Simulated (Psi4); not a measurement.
Run report: SiCl2, excited-state calculation

The run: excited-state calculation of SiCl2, SMILES Cl[Si]Cl. Method and program: TDHF/cc-pwCVDZ, RHF (Psi4 1.11).

The atoms were displaced at random from an optimised geometry.

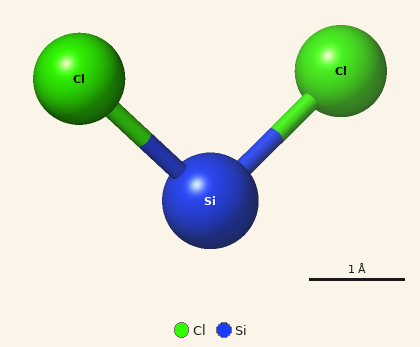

Figure 1. The structure as given in the input (ball-and-stick view, seen at a tilt).

### The input (run.py)
```python
import psi4

psi4.set_memory('1600 MB')
psi4.set_num_threads(1)
psi4.core.set_output_file('run.log', False)

with open('cl2si.xyz') as f:
    atoms = ''.join(f.readlines()[2:])
molecule = psi4.geometry('0 1\n' + atoms + 'symmetry c1\nno_reorient\nno_com')

psi4.set_options({
    'basis': 'cc-pwCVDZ',
    'reference': 'rhf',
    'scf_type': 'df',
    'tdscf_states': 3,
    'tdscf_tda': False,
})

energy_value, wavefunction = psi4.energy('td-hf', return_wfn=True)
print(f'total energy {energy_value:.8f} hartree = {energy_value * 27.211386:.5f} eV')
for k, v in sorted(psi4.core.scalar_variables().items()):
    print(f'{k:45s} {v:18.10f}')
```

### File cl2si.xyz
```
3
Cl2Si
Cl     0.278380     1.612799     0.329573
Si    -0.781303    -0.020732    -0.425830
Cl     0.492645    -1.603987     0.079506
```

Launched with:
```bash
python run.py
```

### What the program printed
```
=> Loading Basis Set <=

    Name: CC-PWCVDZ
    Role: ORBITAL
    Keyword: BASIS

         ---------------------------------------------------------
                                   SCF
                              RHF Reference
                        1 Threads,   1525 MiB Core
         ---------------------------------------------------------

  ==> Geometry <==

    Molecular point group: c1
    Full point group: C1

    Geometry (in Angstrom), charge = 0, multiplicity = 1:

       Center              X                  Y                   Z               Mass
    ------------   -----------------  -----------------  -----------------  -----------------
         CL           0.278380000000     1.612799000000     0.329573000000    34.968852682000
         SI          -0.781303000000    -0.020732000000    -0.425830000000    27.976926534650
         CL           0.492645000000    -1.603987000000     0.079506000000    34.968852682000

  Running in c1 symmetry.

  Rotational constants: A =      0.47510  B =      0.09221  C =      0.07722 [cm^-1]
  Rotational constants: A =  14243.07211  B =   2764.30967  C =   2315.02729 [MHz]
  Nuclear repulsion =  167.741453201495432

  Charge       = 0
  Multiplicity = 1
  Electrons    = 48
  Nalpha       = 24
  Nbeta        = 24

  ==> Algorithm <==

  SCF Algorithm Type is DF.
  DIIS enabled.
  MOM disabled.
  Fractional occupation disabled.
  Guess Type is SAD.
  Energy threshold   = 1.00e-06
  Density threshold  = 1.00e-06
  Integral threshold = 1.00e-12

  ==> Primary Basis <==

  Basis Set: CC-PWCVDZ
    Blend: CC-PWCVDZ
    Number of shells: 33
    Number of basis functions: 81
    Number of Cartesian functions: 87
    Spherical Harmonics?: true
    Max angular momentum: 2

   => Loading Basis Set <=

    Name: (CC-PWCVDZ AUX)
    Role: JKFIT
    Keyword: DF_BASIS_SCF

  ==> Integral Setup <==

  DFHelper Memory: AOs need 0.018 GiB; user supplied 1.118 GiB.
  SCF_SUBTYPE=INCORE selected. In-core MEM_DF algorithm will be used.
  Using in-core AOs.

  ==> MemDFJK: Density-Fitted J/K Matrices <==

    J tasked:                   Yes
    K tasked:                   Yes
    wK tasked:                   No
    Memory [MiB]:              1144
    Algorithm:                 Core
    Schwarz Cutoff:           1E-12
    Mask sparsity (%):       2.6216
    Fitting Condition:        1E-10

   => Auxiliary Basis Set <=

  Basis Set: (CC-PWCVDZ AUX)
    Blend: CC-PVDZ-JKFIT
    Number of shells: 108
    Number of basis functions: 336
    Number of Cartesian functions: 390
    Spherical Harmonics?: true
    Max angular momentum: 3

  Minimum eigenvalue in the overlap matrix is 1.8502325509E-02.
  Reciprocal condition number of the overlap matrix is 5.9844201242E-03.
    Using symmetric orthogonalization.

  ==> Pre-Iterations <==

  SCF Guess: Superposition of Atomic Densities via on-the-fly atomic UHF (no occupation information).

   -------------------------
    Irrep   Nso     Nmo
   -------------------------
     A         81      81
   -------------------------
    Total      81      81
   -------------------------

  ==> Iterations <==

                           Total Energy        Delta E     RMS |[F,P]|

   @DF-RHF iter SAD: -1207.53472899895678   -1.20753e+03   0.00000e+00
   @DF-RHF iter   1: -1207.98652864335463   -4.51800e-01   3.47277e-03 ADIIS/DIIS
   @DF-RHF iter   2: -1208.00806641126269   -2.15378e-02   1.38154e-03 ADIIS/DIIS
   @DF-RHF iter   3: -1208.01255698153750   -4.49057e-03   2.14600e-04 ADIIS/DIIS
   @DF-RHF iter   4: -1208.01281376277257   -2.56781e-04   6.66555e-05 DIIS
   @DF-RHF iter   5: -1208.01286542237790   -5.16596e-05   1.86091e-05 DIIS
   @DF-RHF iter   6: -1208.01286983088721   -4.40851e-06   4.91319e-06 DIIS
   @DF-RHF iter   7: -1208.01287010833585   -2.77449e-07   1.53492e-06 DIIS
   @DF-RHF iter   8: -1208.01287013437513   -2.60393e-08   2.77406e-07 DIIS
  Energy and wave function converged.

  ==> Post-Iterations <==

    Orbital Energies [Eh]
    ---------------------

    Doubly Occupied:

       1A   -104.841131     2A   -104.840168     3A    -68.888892
       4A    -10.567506     5A    -10.566462     6A     -8.034040
       7A     -8.032990     8A     -8.032319     9A     -8.031992
      10A     -8.031283    11A     -8.030959    12A     -6.228098
      13A     -4.329337    14A     -4.328247    15A     -4.327959
      16A     -1.122912    17A     -1.091996    18A     -0.674878
      19A     -0.549549    20A     -0.516930    21A     -0.503700
      22A     -0.471340    23A     -0.456209    24A     -0.377775

    Virtual:

      25A      0.009092    26A      0.121584    27A      0.145680
      28A      0.332427    29A      0.405759    30A      0.407018
      31A      0.415999    32A      0.461715    33A      0.481742
      34A      0.498652    35A      0.547115    36A      0.549205
      37A      0.725416    38A      0.764761    39A      0.766358
      40A      0.793430    41A      0.793854    42A      0.856904
      43A      0.889814    44A      0.891730    45A      0.893368
      46A      0.910085    47A      0.961460    48A      0.993857
      49A      1.009731    50A      1.023261    51A      1.029141
      52A      1.107692    53A      1.412903    54A      1.428558
      55A      3.968872    56A      3.969968    57A      3.995154
      58A      4.002458    59A      4.061278    60A      4.176321
      61A      4.299343    62A      4.399809    63A      5.822181
      64A      5.823433    65A      5.824181    66A      5.825360
      67A      5.828866    68A      5.853478    69A      5.863188
      70A      5.898546    71A      5.968678    72A      6.070083
      73A      9.435740    74A      9.456648    75A      9.461681
      76A      9.476672    77A      9.501580    78A      9.583924
      79A     10.333307    80A     18.705408    81A     18.754249

    Final Occupation by Irrep:
              A
    DOCC [    24 ]
    NA   [    24 ]
    NB   [    24 ]

  @DF-RHF Final Energy: -1208.01287013437513

   => Energetics <=

    Nuclear Repulsion Energy =            167.7414532014954318
    One-Electron Energy =               -2005.7553112935397621
    Two-Electron Energy =                 630.0009879576690537
    Total Energy =                      -1208.0128701343751345

Computation Completed

Properties will be evaluated at   0.000000,   0.000000,   0.000000 [a0]

Properties computed using the SCF density matrix

 Multipole Moments:

 ------------------------------------------------------------------------------------
     Multipole            Electronic (a.u.)      Nuclear  (a.u.)        Total (a.u.)
 ------------------------------------------------------------------------------------

 L = 1.  Multiply by 2.5417464519 to convert [e a0] to [Debye]
 Dipole X            :         -4.5822030            4.0991618           -0.4830412
 Dipole Y            :          0.2676844           -0.2654007            0.0022837
 Dipole Z            :         -2.1354954            1.8759746           -0.2595208
 Magnitude           :                                                    0.5483476

 ------------------------------------------------------------------------------------

	total time  =          1 seconds =       0.02 minutes

******************************************************************************************
**********                               WARNING                                **********
**********       The names of excited state variables changed between 1.5       **********
**********     and 1.6. For a quick solution, remove the symmetry specifier     **********
**********   from the variable name. For full details, see 'Notes on Psivars'   **********
**********                        in the documentation.                         **********
******************************************************************************************

         ---------------------------------------------------------
                         TDSCF excitation energies
         ---------------------------------------------------------

  ==> Options <==

     Residual threshold  : 1.0000e-04
     Initial guess       : denominators
     Reference           : RHF
     Solver type         : RPA (Hamiltonian)

  ==> Requested Excitations <==

      3 singlet states with A symmetry

  ==> Seeking the lowest 3 singlet states with A symmetry

                        Generalized Hamiltonian Solver

  ==> Options <==

    Max number of iterations        = 60
    Eigenvector tolerance           = 1.0000e-04
    Max number of expansion vectors = 600

  => Iterations <=
                              Max[D[value]]     Max[|R|]   # vectors
  HamiltonianSolver iter   1:   2.74600e-01  2.74365e-01     12
  HamiltonianSolver iter   2:   1.50105e-02  7.29891e-02     18
  HamiltonianSolver iter   3:   7.84931e-04  2.43340e-02     24
  HamiltonianSolver iter   4:   5.11101e-05  6.92908e-03     30
  HamiltonianSolver iter   5:   3.87670e-06  1.63889e-03     36
  HamiltonianSolver iter   6:   2.34742e-07  2.99173e-04     42
  HamiltonianSolver iter   7:   5.77816e-09  9.06396e-05     46      Converged

******************************************************************************************
**********                               WARNING                                **********
**********  Length-gauge rotatory strengths are **NOT** gauge-origin invariant  **********
******************************************************************************************

                                    Excitation Energy         Total Energy        Oscillator Strength             Rotatory Strength
     #   Sym: GS->ES (Trans)        au              eV              au          au (length)    au (velocity)    au (length)    au (velocity)
    ---- -------------------- --------------- --------------- --------------- --------------- --------------- --------------- ---------------
     1        A->A (1 A)       0.14922         4.06050        -1207.86365      0.0549          0.0749          0.0000          0.0000
     2        A->A (1 A)       0.23907         6.50553        -1207.77380      0.0000          0.0000         -0.0000          0.0000
     3        A->A (1 A)       0.26153         7.11666        -1207.75134      0.0243          0.0331          0.0000         -0.0000

Contributing excitations and de-excitations
Only contributions with abs(coeff) > 1.00e-01 will be printed:

Excited State    1 (1 A):   0.14922 au   305.34 nm f = 0.0549
  Sums of squares: Xssq =  1.014736e+00; Yssq =  1.473600e-02; Xssq - Yssq =  1.000000e+00
     24a  ->  25a    -0.996254 (99.252%)

Excited State    2 (1 A):   0.23907 au   190.58 nm f = 0.0000
  Sums of squares: Xssq =  1.001340e+00; Yssq =  1.340141e-03; Xssq - Yssq =  1.000000e+00
     23a  ->  25a     0.989382 (97.888%)

Excited State    3 (1 A):   0.26153 au   174.22 nm f = 0.0243
  Sums of squares: Xssq =  1.002981e+00; Yssq =  2.980727e-03; Xssq - Yssq =  1.000000e+00
     22a  ->  25a    -0.769402 (59.198%)
     24a  ->  26a     0.622700 (38.775%)

******************************************************************************************
**********                               WARNING                                **********
**********       The names of excited state variables changed between 1.5       **********
**********     and 1.6. For a quick solution, remove the symmetry specifier     **********
**********   from the variable name. For full details, see 'Notes on Psivars'   **********
**********                        in the documentation.                         **********
******************************************************************************************
```

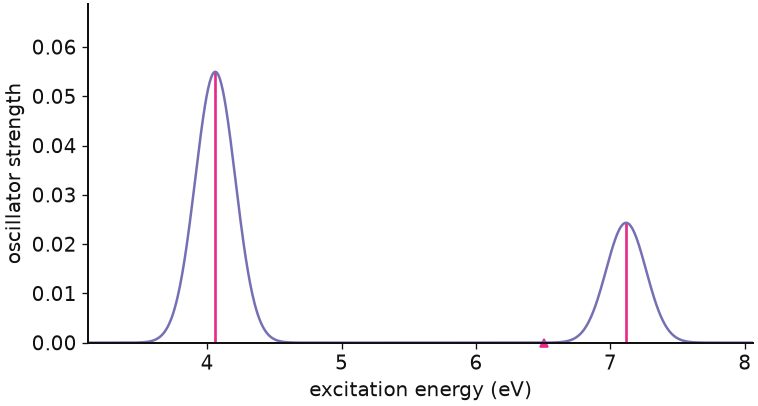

Figure 2. Computed excitations as sticks (degenerate states added up, dark ones marked on the axis), with a Gaussian envelope of 0.35 eV full width at half maximum, scaled to the tallest. Of the 3 states the lowest lies at 4.06 eV (f = 0.055); the strongest line is at 4.06 eV, or 305 nm (f = 0.055).

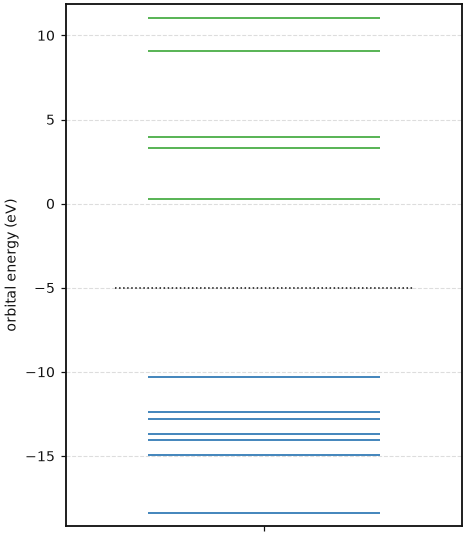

Figure 3. Orbital energies near the frontier; the dotted line parts filled from empty levels, and levels within 0.02 eV of each other stand side by side. Highest filled −10.28 eV, lowest empty 0.25 eV, 10.53 eV apart.

### Key numbers

- outcome: converged
- total energy: −1208.012870 hartree
- basis functions: 81
- HOMO: −10.28 eV
- LUMO: 0.25 eV
- dipole moment: 1.39 D
- lowest excitation: 4.06 eV
- hardware: 1 thread of INTEL XEON PLATINUM @ 2.30GHz (Emerald Rapids), 24 GiB of memory available, shared host
- wall time: 2.4 s
- peak memory: 0.28 GiB
